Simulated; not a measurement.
# Band gap of CsH (rocksalt (001) film, 3 layers) from density functionals to GW

Which level of theory is worth its cost for the gap of CsH (rocksalt (001) film, 3 layers)?

Calculated with an electronic-structure code; density functionals, hybrids and G0W0, plane waves, PAW.

## (1) Set-up

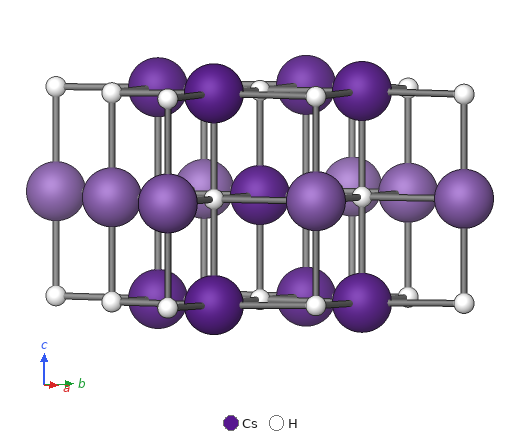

Start, viewed from the side, with the c axis up; caesium purple, hydrogen white. Some periodic images of atoms are drawn too.

The cell holds 6 atoms: 3 Cs and 3 H. Its edges and angles: a = 4.509 Å, b = 4.509 Å, c = 35.300 Å, α = 90.0°, β = 90.0°, γ = 90.0°. It derives from CsH. Vacuum lies along c.

The structure was relaxed with LDA (ions only). The runs that relaxed it are not among those shown. Spin-orbit coupling is left out unless a step names it. The Coulomb interaction is cut off across the vacuum.

## (2) LDA on the 4×4×1 mesh

The cheap functional maps the bands first; the places of the edges decide which points the dearer methods must see.

This step: DFT, LDA, plane waves, PAW; PAW set soft_1.

input.yaml

```yaml
crystal:
  lattice:
    - [4.5085128368, 0.0, 0.0]
    - [0.0, 4.5085128368, 0.0]
    - [0.0, 0.0, 35.3]
  atoms:
    - { symbol: Cs, position: [0.0, 0.0, 0.4145195011] }
    - { symbol: H, position: [0.5, 0.5, 0.4155817221] }
    - { symbol: Cs, position: [0.5, 0.5, 0.5] }
    - { symbol: H, position: [0.0, 0.0, 0.5] }
    - { symbol: Cs, position: [0.0, 0.0, 0.5854804989] }
    - { symbol: H, position: [0.5, 0.5, 0.5844182779] }
  periodic: [true, true, false]
kpoints:
  mp_grid: { grid: [4, 4, 1] }
  band_path:
    path: [[0, 0, 0], [0.5, 0, 0], [0.5, 0.5, 0], [0, 0.5, 0], [0, 0, 0]]
    npoints: 10
hamiltonian:
  xc: lda
  pseudopotentials: { kind: paw, paw: { folder: soft_1 }, xc_functional: pbe }
scf:
  occupations: { method: fermi_dirac, width: 0.02 }
  n_extra_bands: 6
output:
  eigenvalues: true
  forces: true
  stress: true
  write_density: true
  write_potential: true
  elf: true
  volumetric_format: npy
```

Command:

```console
$ dft run input.yaml --threads 2 --pin off --max-ram 92160MiB --backend cuda --events-out ev --progress --plain --runs-dir out --devices 1 --max-vram 13GiB
```

Numbers of over 12 decimals in the logs are rounded to 6 here.

What it wrote:

```text
scf.n_extra_bands = 6 over 15 filled bands (N_el = 30.0): the run solves 21 bands
GPUs: using 1 of 1 available (devices: 1).
Engine: dft, x86_64-unknown-linux-gnu
Pseudopotentials: kind: paw
Pseudopotential: Cs, paw, valence charge 9, recommended cutoff 420 eV (normal), soft_1/Cs.paw
Pseudopotential: H, paw, valence charge 1, recommended cutoff 420 eV (normal), soft_1/H.paw
Functional definition: SPW92
  exchange = slater_x
  correlation = pw_c
device memory: the entry about to start is reckoned to put 4.0 GiB on a device that reports 47.9 GiB free (of which the cap on the GPU budget leaves the run 13.0 GiB)
GPU FFT provider: cuFFT
GPU libraries: cuBLAS 13.8.2, cuFFT 12.4.0, cuSOLVER 12.3.4
Crystal: 6 atoms, lattice volume = 717.532 Å³
Basis set: ecut = 420 eV, 14101 PW (Γ)
Bands: 21, of which v1, the nominal top of the filled ones, is band 15 counted from 1 (14 counted from 0)
Symmetry: 16 space group operations
Space group: P4/mmm (ITA 123), of the structure as read, at distance tolerance 9.0e-5 Å
k-points: 6 of 16
Non-local potential: Cs, projectors of the file, l = 0: 3, l = 1: 2, l = 2: 2, l = 3: 2
Non-local potential: H, projectors of the file, l = 0: 2, l = 1: 1
PAW form: soft (Blöchl's): semilocal exchange-correlation on the pseudo side does not see the compensation charge
PAW frozen core: Cs, regenerated for the run's functional, and the local potential with it (the file was generated under x = pbe(κ = 0.804, μ = 0.219515), c = pbe(β = 0.066725))
PAW one-centre angular grid: Cs, 194 points (default); XC on 64 Gauss nodes
PAW one-centre angular grid: H, 110 points (default); XC on 64 Gauss nodes
Initial density: superposition of atomic densities (neutral atoms: chi_scale 0, normalization atom)
Initial wavefunctions: pseudopotential atomic-orbital guess
GPU buffer pool allocated for 245760 grid points (all kernels)
GPU transforms: local potential and band sums: pruned to the plane-wave sphere, on 32×32×240
Functional: x = slater, c = lda
SCF iter   1: F=—  HF=-16565.351832 eV  |F-HF|=—  |Δ(HF+E_count)|=         —  Δρ=2.21e-2  dr2=7.01e0  ethr=3.10e-3  ⟨swp⟩=20.7  Hψ=1393  notcnv=0
preconditioner: auto → Resta (q_TF=auto, 1.607 Å⁻¹)  ε∞=1.4  [insulator: Δε(μ)=3.709 eV  Ē_g=10.134 eV  σ=0.020 eV  W_gap=1.00  n_scr=54 (ndim 8)  ℏωp=6.8 eV  f_vac=0.646  D(μ)=0.00/eV (n_scr^D=0)  ε∞_Penn≈1.4  vacuum switching on, ρ_ref=7.4e-3 e/Å³]
SCF iter   2: F=—  HF=-16562.748226 eV  |F-HF|=—  |Δ(HF+E_count)|=    2.60e0  Δρ=4.76e-3  dr2=4.50e-1  ethr=3.10e-3  ⟨swp⟩=3.7  Hψ=326  notcnv=0  defer=9
SCF iter   3: F=—  HF=-16562.635870 eV  |F-HF|=—  |Δ(HF+E_count)|=   1.12e-1  Δρ=2.42e-3  dr2=3.50e-2  ethr=1.50e-3  ⟨swp⟩=2.2  Hψ=214  notcnv=0  defer=9
SCF iter   4: F=—  HF=-16562.640636 eV  |F-HF|=—  |Δ(HF+E_count)|=   4.77e-3  Δρ=5.02e-4  dr2=5.34e-3  ethr=1.17e-4  ⟨swp⟩=3.8  Hψ=240  notcnv=0  defer=9
SCF iter   5: F=—  HF=-16562.639945 eV  |F-HF|=—  |Δ(HF+E_count)|=   6.91e-4  Δρ=1.03e-4  dr2=1.66e-4  ethr=1.78e-5  ⟨swp⟩=3.2  Hψ=221  notcnv=0  defer=9
SCF iter   6: F=—  HF=-16562.639960 eV  |F-HF|=—  |Δ(HF+E_count)|=   1.53e-5  Δρ=2.55e-5  dr2=7.10e-6  ethr=5.54e-7  ⟨swp⟩=3.2  Hψ=249  notcnv=0  defer=9
SCF iter   7: F=—  HF=-16562.640007 eV  |F-HF|=—  |Δ(HF+E_count)|=   4.72e-5  Δρ=4.89e-6  dr2=2.26e-7  ethr=2.37e-8  ⟨swp⟩=2.0  Hψ=205  notcnv=0  defer=9
SCF iter   8: F=-16562.640007 eV  HF=-16562.640007 eV  |F-HF|=1.74e-8  |Δ(HF+E_count)|=   4.63e-8  Δρ=1.11e-6  dr2=2.93e-8  ethr=3.33e-10  ⟨swp⟩=26.2  Hψ=1444  notcnv=0
SCF 1 converged in 8 iterations: F = -16562.640007 eV  dr2 = 2.93e-8
[...]
device memory: the entry about to start is reckoned to put 2.9 GiB on a device that reports 49.6 GiB free (of which the cap on the GPU budget leaves the run 13.0 GiB)
NSCF: frozen V_eff on 41 k-points
WARN: The output density's exchange-correlation potential varies sharply where the density is thin. Do not read a vacuum level from v_tot or v_xc, or from such a field of the output density. On a cell that repeats whose density bears no net charge and no dipole along the vacuum's axis use v_es (v_loc + v_h of the components); under efield.dipole_correction with no amplitude use v_es + v_field, which holds any externa [...]
SCF converged after 8 iterations
Free energy (F): -16562.640007 eV
Harris-Foulkes:  -16562.640007 eV  (|F-HF|=1.74e-8)
Internal energy: -16562.640007 eV  (E = F + TS)
E sigma→0 (E₀):  -16562.640007 eV
Fermi energy:    -2.246055 eV
--- Per-component energies (eV) ---
  E_band       = -385.087414
  E_kinetic    = 469.068381
  E_local      = -24503.697541  (includes V_loc(G=0)·N_el)
  E_nonlocal   = 76.566449
  E_hartree    = 12024.843954
  E_xc         = -559.392238
  E_vxc        = -446.297766  (∫ρ·V_xc dr)
  E_paw        = -14690.802852  (= ΣΔE_a)
  E_vpaw       = -30.394492  (= ΣTr[D̂ρ^β])
  E_aug_tail   = -0.002407  (compensation charges beyond the density's cutoff)
  E_ewald      = 10619.964566
  E_core_change = 0.811679  (= ΣΔE_core)
  E_smearing   = -0.000000  (= −TS)
  E_closure    = 0.000000  (closes the sum)
  Σ components = -16562.640007   (vs F -16562.640007, Δ=0.00e0)
--- Forces (eV/Å), atoms counted from 1 ---
  atom   1  Cs     0.00000000     0.00000000     0.00180004
  atom   2  H      0.00000000     0.00000000    -0.00295184
  atom   3  Cs     0.00000000    -0.00000000     0.00000000
  atom   4  H     -0.00000000     0.00000000     0.00000000
  atom   5  Cs     0.00000000     0.00000000    -0.00180004
  atom   6  H      0.00000000     0.00000000     0.00295184
  max |Σ_I F_I| component: 7.09e-30 eV/Å
--- 2D stress c σ (N/m, compression-positive) ---
       -1.503576       0.000000       0.000000
        0.000000      -1.503576       0.000000
        0.000000       0.000000       0.000000
  P = ½ c Tr σ = -1.5036 N/m
--- Band table (eV; the first three rows and the last of 6) ---
  k-point 0: bands = [... 11 lower, -11.3334, -5.0407, -4.5486, -4.4117, -0.7434 (-0.7447°), -0.7315 (-0.7328°), -0.4657 (-0.4657°), 0.2638, ... 2 higher]
  k-point 1: bands = [... 11 lower, -11.3431, -4.4796, -4.1264, -3.9215, -0.6809 (-0.6810°), -0.5914 (-0.5916°), -0.1021 (-0.1033°), 0.0091 (0.0073°), ... 2 higher]
  k-point 2: bands = [... 11 lower, -11.3663, -3.7867, -3.6725, -3.3064, -1.1734, -1.1703, -0.4975, 0.0461 (0.0461°), ... 2 higher]
  k-point 5: bands = [... 11 lower, -11.5382, -4.5215, -4.4183, -4.0527, -0.2497, -0.2497, 0.5861, 0.5861, ... 2 higher]
  ° read free of the cell's end (the report's vacuum.weakly_bound_levels)
```

Elapsed: 8.8 s, on 1 × NVIDIA H100 80GB HBM3 (shared by 6 runs) with 2 threads of AMD EPYC 7R13 (Zen 3), shared host; peak memory 1.1 GiB; 11 s of CPU time.

This step gave:

* filled bands: 15
* gap: 2.133 eV
* valence top at: X
* conduction bottom at: X
* least direct gap: 2.133 eV
* cell height: 35.3 Å
* thickness between outer atoms: 6.035 Å
* ionisation potential (top face): 3.306 eV
* electron affinity (top face): 1.173 eV

The gap is direct, at (0.500, 0.000, 0.000).

## (3) LDA+SOC on the 4×4×1 mesh

The many-body steps leave out spin-orbit coupling, so its effect is taken from a two-component run, with twice the bands.

This step: DFT, LDA with spin-orbit coupling, plane waves, PAW; PAW set soft_1.

input.yaml

```yaml
crystal:
  lattice:
    - [4.5085128368, 0.0, 0.0]
    - [0.0, 4.5085128368, 0.0]
    - [0.0, 0.0, 35.3]
  atoms:
    - { symbol: Cs, position: [0.0, 0.0, 0.4145195011] }
    - { symbol: H, position: [0.5, 0.5, 0.4155817221] }
    - { symbol: Cs, position: [0.5, 0.5, 0.5] }
    - { symbol: H, position: [0.0, 0.0, 0.5] }
    - { symbol: Cs, position: [0.0, 0.0, 0.5854804989] }
    - { symbol: H, position: [0.5, 0.5, 0.5844182779] }
  periodic: [true, true, false]
kpoints:
  mp_grid: { grid: [4, 4, 1] }
  band_path:
    path: [[0.0, 0.0, 0.0], [0.5, 0.0, 0.0], [0.5, 0.5, 0.0], [0.0, 0.5, 0.0]]
    npoints: 1
hamiltonian:
  xc: lda
  pseudopotentials: { kind: paw_fr, paw: { folder: soft_1 }, xc_functional: pbe }
scf:
  occupations: { method: fixed }
  n_extra_bands: 12
magnetization:
  noncollinear: true
  spin_orbit: true
output:
  eigenvalues: true
  forces: true
  stress: true
```

What it wrote:

```text
[...]
GPUs: using 1 of 1 available (devices: 1).
[...]
non-collinear run that drives no moment, with spin-orbit: no starting moment large enough to seed its density (crystal.atoms[].spin), no starting occupations that ask for one, no magnetisation constraint and no magnetic field, so the semilocal B_xc is pinned to zero
[...]
GPU FFT provider: cuFFT
GPU libraries: cuBLAS 13.8.2, cuFFT 12.4.0, cuSOLVER 12.3.4
Crystal: 6 atoms, lattice volume = 717.532 Å³
Basis set: ecut = 420 eV, 14101 PW (Γ)
Bands: 42, of which v1, the nominal top of the filled ones, is band 30 counted from 1 (29 counted from 0)
Symmetry: 16 space group operations + 16 with time reversal
[...]
k-points: 6 of 16
Projection manifold: j_resolved (fully-relativistic pseudo-atomic orbitals)
[...]
atom   5  Cs     0.00000000     0.00000000    -0.00245773
  atom   6  H      0.00000000     0.00000000     0.00223881
  max |Σ_I F_I| component: 5.22e-30 eV/Å
--- 2D stress c σ (N/m, compression-positive) ---
       -1.511197       0.000000       0.000000
        0.000000      -1.511197       0.000000
        0.000000       0.000000       0.000000
  P = ½ c Tr σ = -1.5112 N/m
--- Band table (eV; the first three rows and the last of 6) ---
  k-point 0: bands = [... 26 lower, -4.5501, -4.5501, -4.4120, -4.4120, -0.7459 (-0.7471°), -0.7459 (-0.7471°), -0.7343 (-0.7357°), -0.7343 (-0.7357°), ... 8 higher]
  k-point 1: bands = [... 26 lower, -4.1280, -4.1280, -3.9218, -3.9218, -0.6842 (-0.6843°), -0.6842 (-0.6843°), -0.5922 (-0.5924°), -0.5922 (-0.5924°), ... 8 higher]
  k-point 2: bands = [... 26 lower, -3.6738, -3.6738, -3.3075, -3.3075, -1.1760, -1.1760, -1.1684, -1.1684, ... 8 higher]
  k-point 5: bands = [... 26 lower, -4.4209, -4.4209, -4.0555, -4.0555, -0.2675, -0.2675, -0.2358, -0.2358, ... 8 higher]
  ° read free of the cell's end (the report's vacuum.weakly_bound_levels)
[key lines of the parts left out:]
SCF converged after 8 iterations
Magnetization: |M| = 0.0000 μB,  M = (+0.0000, +0.0000, +0.0000) μB
Free energy (F): -16574.950863 eV
Fermi energy:    -3.307451 eV
```

Run time: 12 s. Hardware: 1 × NVIDIA H100 80GB HBM3 (shared by 6 runs) with 2 threads; peak memory 1.1 GiB; 12 s of CPU time.

This step gave:

* gap: 2.131 eV
* valence top at: X
* conduction bottom at: X
* least direct gap: 2.131 eV
* cell height: 35.3 Å
* thickness between outer atoms: 6.035 Å
* ionisation potential (top face): 3.307 eV
* electron affinity (top face): 1.176 eV

The gap is that of LDA.

## (4) HSE06 on the 4×4×1 mesh

HSE06 mixes in a quarter of exact exchange at short range. Exchange couples all pairs of k points, which makes a full band path dear, so levels are read on the mesh and at chosen points.

This step: DFT, HSE06, plane waves, PAW; PAW set soft_1.

input.yaml, the sections that differ from step 3:

```yaml
hamiltonian:
  xc: hse06
  pseudopotentials: { kind: paw, paw: { folder: soft_1 } }
scf:
  occupations: { method: fixed }
  n_extra_bands: 6
output:
  eigenvalues: true
  write_density: true
  write_potential: true
  elf: true
  volumetric_format: npy
# crystal, kpoints: as in step 3
# magnetization: removed
```

What it wrote:

```text
[...]
GPUs: using 1 of 1 available (devices: 1).
[...]
davidson cushion auto → on  (no smearing: the cushion is to keep the highest requested band from converging to the state above it; pin scf.eigensolver.cushion to override)
[...]
GPU FFT provider: cuFFT
GPU libraries: cuBLAS 13.8.2, cuFFT 12.4.0, cuSOLVER 12.3.4
Crystal: 6 atoms, lattice volume = 717.532 Å³
Basis set: ecut = 420 eV, 14101 PW (Γ)
[...]
k-point 0: bands = [... 11 lower, -12.1544, -5.3607, -4.9612, -4.7638, -0.5091, -0.4992, 0.4603, 0.6159, ... 2 higher]
  k-point 1: bands = [... 11 lower, -12.1641, -4.8107, -4.5329, -4.2746, -0.2073, -0.1908, 0.5836, 0.7105, ... 2 higher]
  k-point 2: bands = [... 11 lower, -12.1868, -4.1926, -4.0720, -3.7102, -0.3218, -0.3114, 0.3138, 0.6588, ... 2 higher]
  k-point 5: bands = [... 11 lower, -12.3674, -4.9419, -4.8362, -4.4652, 0.6515, 0.6515, 1.4098, 1.4098, ... 2 higher]
  the weakly bound empty levels are not read free of the cell's end (exact_exchange)
[key lines of the parts left out:]
Free energy (F): -17076.042982 eV
Fermi energy:    -3.710222 eV
```

The job ended after 30 s (1 × NVIDIA H100 80GB HBM3 (shared by 6 runs) with 2 threads; peak memory 1.7 GiB).

Numbers from this step:

```
gap                             : 3.201 eV
valence top at                  : X
conduction bottom at            : Γ
least direct gap                : 3.388 eV
ionisation potential (top face) : 3.710 eV
electron affinity (top face)    : 0.5090 eV
```

The gap stands +1.07 eV against LDA, and the conduction bottom moves to Γ.

## (5) G0W0@LDA, 4×4×1 mesh, 853 empty bands, screening to 65 eV, PAW set soft_1 files

Now the one-shot GW correction: screening in the RPA, then the self-energy of the levels asked for. This step takes PAW set soft_1 files.

This step: G0W0 on LDA, plane waves, PAW; PAW set soft_1.

input.yaml

```yaml
crystal:
  lattice:
    - [4.5085128368, 0.0, 0.0]
    - [0.0, 4.5085128368, 0.0]
    - [0.0, 0.0, 35.3]
  atoms:
    - { symbol: Cs, position: [0.0, 0.0, 0.4145195011] }
    - { symbol: H, position: [0.5, 0.5, 0.4155817221] }
    - { symbol: Cs, position: [0.5, 0.5, 0.5] }
    - { symbol: H, position: [0.0, 0.0, 0.5] }
    - { symbol: Cs, position: [0.0, 0.0, 0.5854804989] }
    - { symbol: H, position: [0.5, 0.5, 0.5844182779] }
  periodic: [true, true, false]
kpoints:
  mp_grid: { grid: [4, 4, 1] }
hamiltonian:
  xc: lda
  pseudopotentials: { kind: paw, paw: { folder: soft_1 }, xc_functional: pbe }
scf:
  occupations: { method: fixed }
  convergence: { dr2_threshold: 1.0e-10 }
gw:
  n_empty_bands: 853
  ecut_chi: 65.0
  qp_bands: [v2, c2]
  qp_kpoints: band_edges
  screening: { model: contour_deformation }
```

What it wrote:

```text
GPUs: using 1 of 1 available (devices: 1).
[...]
GPU FFT provider: cuFFT
GPU libraries: cuBLAS 13.8.2, cuFFT 12.4.0, cuSOLVER 12.3.4
Crystal: 6 atoms, lattice volume = 717.532 Å³
Basis set: ecut = 420 eV, 14101 PW (Γ)
Bands: 21, of which v1, the nominal top of the filled ones, is band 15 counted from 1 (14 counted from 0)
Symmetry: 16 space group operations
[...]
k-points: 6 of 16
[...]
4    17     -0.3949    -3.5771    -2.9213    -7.6600  0.8175     0.8132     0.7667  root
     5    14     -4.4181   -12.8373     2.2578    -9.2761  0.7103    -5.8435    -5.7214  root * ?
     5    15     -4.0524   -13.0754     2.0960    -9.6509  0.7242    -5.4836    -5.3809  root * ?
     5    16     -0.2495    -3.5994    -3.2214    -8.0529  0.8086     1.0390     0.9826  root *
     5    17     -0.2495    -3.5994    -3.2214    -8.0529  0.8086     1.0390     0.9826  root *
[key lines of the parts left out:]
SCF converged after 9 iterations
Free energy (F): -16562.640007 eV
Fermi energy:    -3.306106 eV
```

It took 29 s on 1 × NVIDIA H100 80GB HBM3 (shared by 6 runs) with 2 threads; peak memory 3.5 GiB.

Numbers from this step:

- bands summed: 868
- plane waves in the screening matrix: 823
- G0W0 gap on the mesh: 4.486 eV
- k of the valence top: 0, -0.5, 0
- k of the conduction bottom: 0, 0, 0
- starting gap on the mesh: 2.133 eV
- least direct G0W0 gap on the computed points: 4.601 eV

The gap on the mesh goes from 2.13 eV to 4.49 eV, a correction of +2.35 eV, though a band edge has moved to another state.

## (6) All levels together

Times are wall times on 1 × NVIDIA H100 80GB HBM3 (shared by 6 runs) with 2 threads of AMD EPYC 7R13 (Zen 3), shared host, good to a factor of about two. G0W0 rows are gaps on the mesh, lowered by the amount that the mesh misses the start's edges, a rough step that assumes the same correction there, and left as they are where G0W0 moved an edge. Each GW time includes its own self-consistent start, and the row with a band path holds that path's cost.

```
   level   mesh  empty bands, cutoff  gap (eV)  least direct gap (eV)   time
     LDA  4×4×1                    -      2.13                   2.13  8.8 s
 LDA+SOC  4×4×1                    -      2.13                   2.13   12 s
   HSE06  4×4×1                    -      3.20                   3.39   30 s
G0W0@LDA  4×4×1           853, 65 eV      4.49                      -   29 s
```

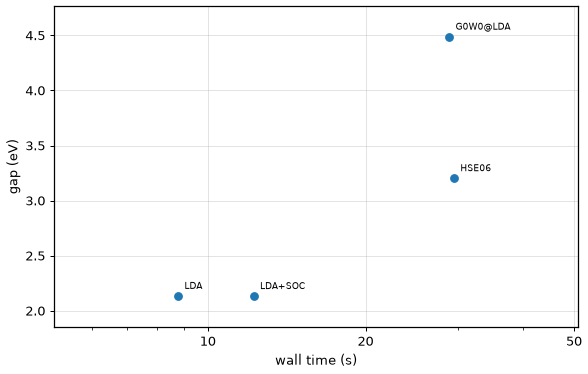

Gap against wall time for each level.

## (7) What came out

- LDA: 2.13 eV
- LDA+SOC: 2.13 eV
- HSE06: 3.20 eV
- G0W0@LDA: 4.49 eV (868 bands)
- how G0W0 is read: gap on the mesh, lowered by the amount that the mesh misses the start's edges, a rough step that assumes the same correction there
- known limits: not at the basis limit; coarse mesh for a sheet; no spin-orbit coupling

What this shows: No functional comes within 0.25 eV of G0W0@LDA. Of the functionals, HSE06 lies nearest G0W0@LDA (−1.28 eV). Spin-orbit coupling changes the LDA gap by −0.002 eV; only rows marked SOC hold it. G0W0 puts an edge on another state, which the coupling can shift by another amount. Bands and cutoff are finite, so the gap is not at the basis limit. The miss can reach some tenths of an eV and take either sign; the mesh is an error of its own. In a film the band edges may be surface states, so its gap need not approach the bulk's. At these cutoffs the gaps of films stand short of the band limit, often by tenths of an eV, while the trend with thickness is less touched. The mesh in the plane is coarse for a sheet; gap and any exciton binding can still move on denser ones.

[Paths, hosts, dates, memory and timing lines, banners, echoed tables and standing remarks are left out of the program output.]

[Logs are printed without paths, hosts, clocks, repeated set-up lines and the standing remarks that a program may print on its own settings, such as how far it seeks lower states.]

[Runs of the session that timed out or met a known fault of the program may be left out.]

[Cells called generated may have been cut or substituted from an entry of the Crystallography Open Database or the Materials Project.]

[Hosts, paths, dates, database ids (printed as entryN), source tags and the programs' standing remarks are cut or masked in the printed files.]
